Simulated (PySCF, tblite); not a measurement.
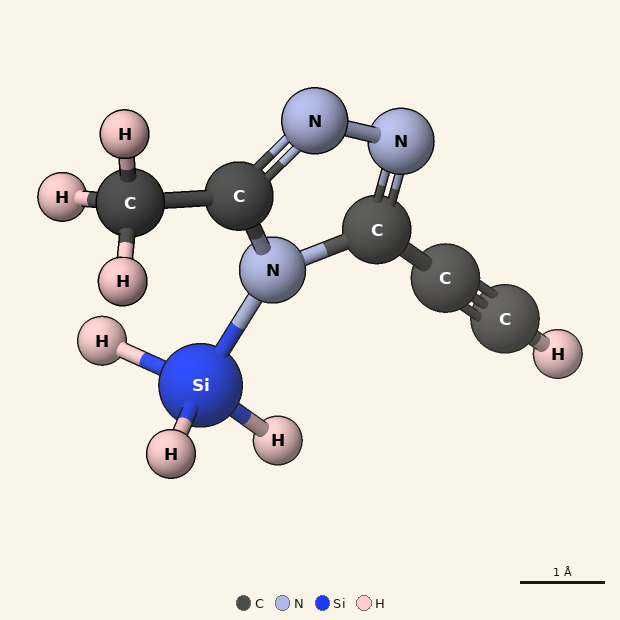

The picture shows a molecular structure as a ball-and-stick model. Double and triple bonds are drawn as two and three sticks.

Computed geometry: GFN2-xTB optimisation. A GFN2-xTB frequency run at this geometry shows a minimum.

Count the atoms of each element.

C5H7N3Si, 16 atoms: 5 carbon, 7 hydrogen, 3 nitrogen and 1 silicon.

How many bonds of each kind are drawn?

4 C–N, 4 C–H, 3 C–C, 3 Si–H, 1 N–N, 1 N–Si.

The parts below concern this one geometry. Atoms keep their numbers from picture to picture.

NMR shielding

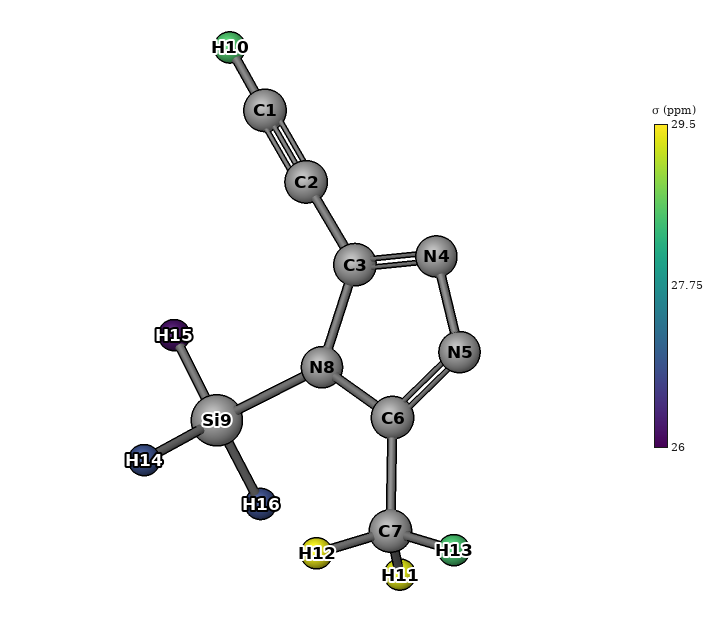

Atoms are coloured by their isotropic NMR shieldings (H only, the others grey). A GFN2-xTB frequency run at this geometry shows a minimum. Method: GIAO PBE0/pcSseg-1 NMR shielding, non-relativistic, gas phase (PySCF 2.14.0).

List the isotropic NMR shieldings of the H atoms.

| atom | σ (ppm) |
| --- | --- |
| H10 | 28.52 |
| H11 | 29.32 |
| H12 | 29.37 |
| H13 | 28.48 |
| H14 | 26.86 |
| H15 | 26.17 |
| H16 | 26.84 |

Electronic properties

A GFN2-xTB frequency run at this geometry shows a minimum. Level of theory: PBE0/pcSseg-1, gas phase (PySCF 2.14.0).

Give the LUMO energy (Kohn–Sham orbital) at this level.

−0.92 eV.

What is the HOMO energy (Kohn–Sham orbital)?

−7.08 eV.

Estimate the dipole moment.

5.82 D.

Charges

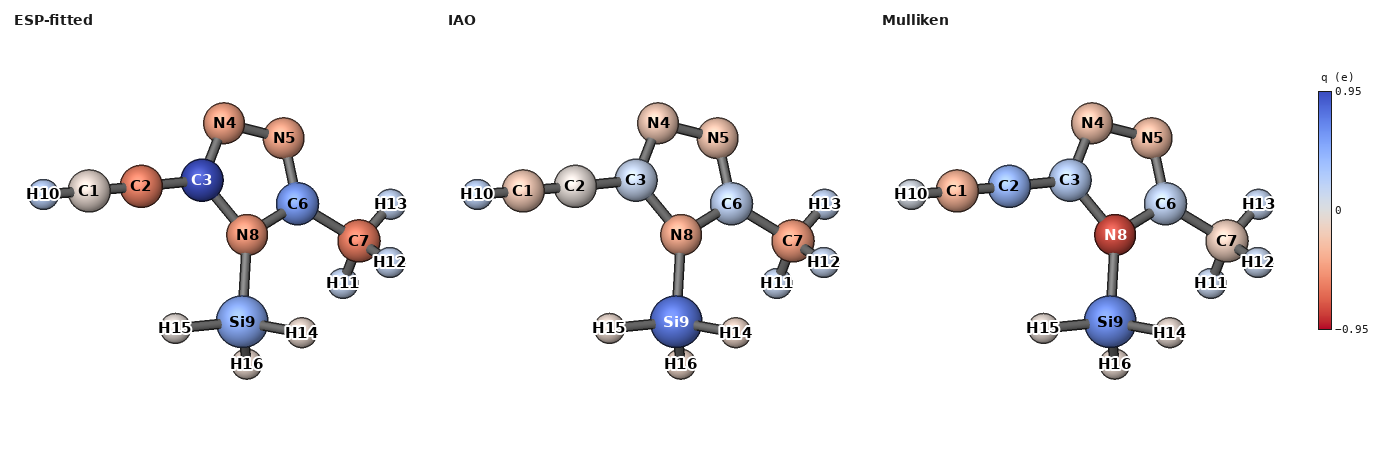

Atomic charges of one calculation by 3 schemes, on one colour scale. A GFN2-xTB frequency run at this geometry shows a minimum. Computed with PBE0/pcSseg-1 (PySCF 2.14.0).

Which scheme gives the most polar picture (largest mean size of the charges)?

The ESP-fitted charges are the largest in size here, and the IAO charges the smallest.

On which atom do the schemes disagree most?

On C2 (from −0.58 to 0.41 e).

List the charges (e), one line for each set of equivalent atoms.

```json
{"atom": "C1", "ESP-fitted": "−0.07", "IAO": "−0.20", "Mulliken": "−0.34"}
{"atom": "C2", "ESP-fitted": "−0.58", "IAO": "−0.04", "Mulliken": "0.41"}
{"atom": "C3", "ESP-fitted": "0.94", "IAO": "0.15", "Mulliken": "0.24"}
{"atom": "N4", "ESP-fitted": "−0.42", "IAO": "−0.20", "Mulliken": "−0.24"}
{"atom": "N5", "ESP-fitted": "−0.40", "IAO": "−0.22", "Mulliken": "−0.26"}
{"atom": "C6", "ESP-fitted": "0.57", "IAO": "0.20", "Mulliken": "0.19"}
{"atom": "C7", "ESP-fitted": "−0.60", "IAO": "−0.45", "Mulliken": "−0.15"}
{"atom": "N8", "ESP-fitted": "−0.48", "IAO": "−0.39", "Mulliken": "−0.78"}
{"atom": "Si9", "ESP-fitted": "0.48", "IAO": "0.75", "Mulliken": "0.64"}
{"atom": "H10", "ESP-fitted": "0.23", "IAO": "0.21", "Mulliken": "0.05"}
{"atom": "H11", "ESP-fitted": "0.17", "IAO": "0.16", "Mulliken": "0.15"}
{"atom": "H12", "ESP-fitted": "0.17", "IAO": "0.16", "Mulliken": "0.15"}
{"atom": "H13", "ESP-fitted": "0.18", "IAO": "0.18", "Mulliken": "0.16"}
{"atom": "H14", "ESP-fitted": "−0.08", "IAO": "−0.12", "Mulliken": "−0.07"}
{"atom": "H15", "ESP-fitted": "−0.04", "IAO": "−0.09", "Mulliken": "−0.06"}
{"atom": "H16", "ESP-fitted": "−0.09", "IAO": "−0.12", "Mulliken": "−0.08"}
```

Quadrupole coupling

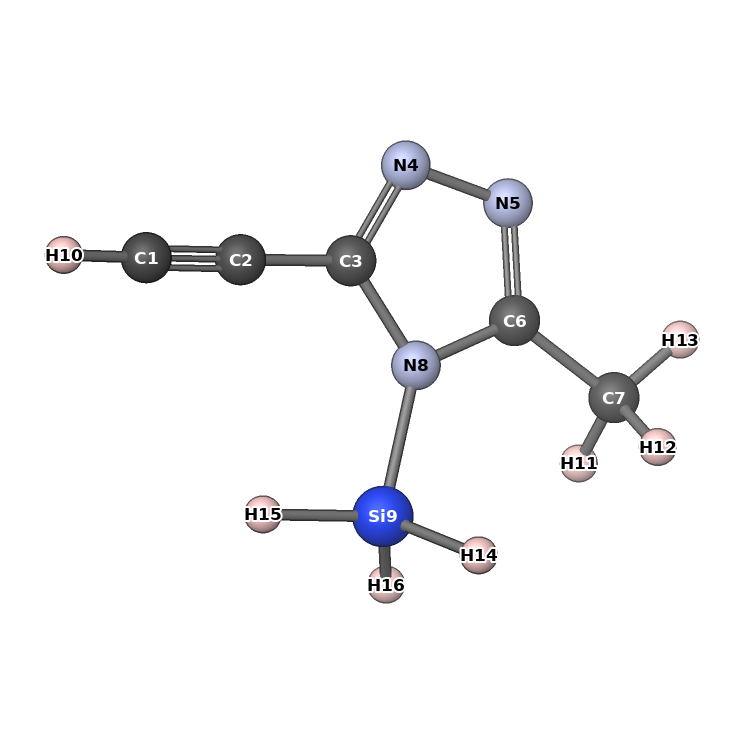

A GFN2-xTB frequency run at this geometry shows a minimum. Electric field gradients from the ground-state density, PBE0/pcSseg-1 (PySCF 2.14.0), non-relativistic apart from any core potentials.

Give the largest field-gradient component, the quadrupole coupling constant and the asymmetry for 14N at N4 (Q = 20.44 mb), 14N at N5 (Q = 20.44 mb), 14N at N8 (Q = 20.44 mb), 2H at H10 (Q = 2.86 mb), 2H at H11 (Q = 2.86 mb).

```tsv
atom	V_zz (a.u.)	e²qQ/h (MHz)	η
N4	−1.092	−5.25	0.16
N5	−1.054	−5.06	0.23
N8	−0.441	−2.12	0.69
H10	0.395	0.266	0.01
H11	0.309	0.208	0.03
```

Mulliken values depend strongly on the basis set and can even reverse the polarity of a bond. The geometry is semi-empirical. Around Si such bond lengths and angles can be off by a tenth of an ångström or more and by several degrees, and values that hang on the shape move with them.

One of the runs behind this, the PBE0/pcSseg-1 NMR shielding run (16 atoms in its input), took 83 s (wall time) on one thread (processor not recorded).
